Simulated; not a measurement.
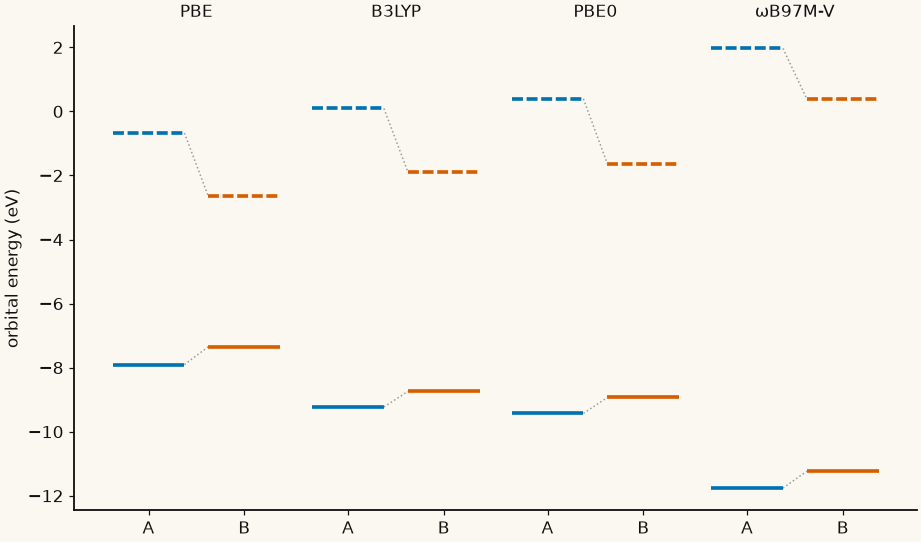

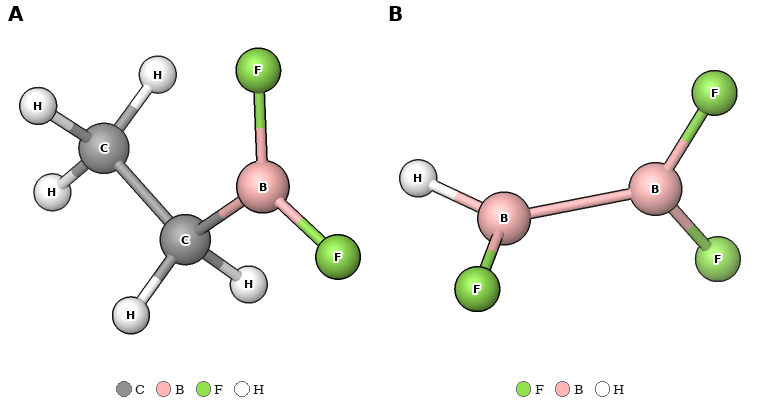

One change: A, C₂H₅BF₂ (SMILES CCB(F)F), becomes B, B₂HF₃ (SMILES FBB(F)F). C₂H₅ on B is replaced by BHF (bound through B). HOMO (solid) and LUMO (dashed) computed in def2-TZVPP at PBE0-D4/def2-TZVP geometries, both minima by their frequencies, gas phase. Empty levels above zero depend strongly on the basis.

What does the change do to HOMO and LUMO?

PBE: the HOMO rises by 0.56 eV, the LUMO falls by 1.98 eV, and the separation goes from 7.23 to 4.69 eV. B3LYP: the HOMO rises by 0.49 eV, the LUMO falls by 1.98 eV, and the separation goes from 9.32 to 6.85 eV. PBE0: the HOMO rises by 0.49 eV, the LUMO falls by 2.03 eV, and the separation goes from 9.82 to 7.29 eV. ωB97M-V: the HOMO rises by 0.53 eV, the LUMO falls by 1.58 eV, and the separation goes from 13.73 to 11.62 eV.

Do the functionals agree on the effect?

They agree on the direction for both levels; the HOMO shift lies between 0.49 and 0.56 eV and the LUMO shift between −2.03 and −1.58 eV, while the separations themselves differ by up to 6.9 eV between functionals.

Known limits of this run: one conformer of each flexible molecule.
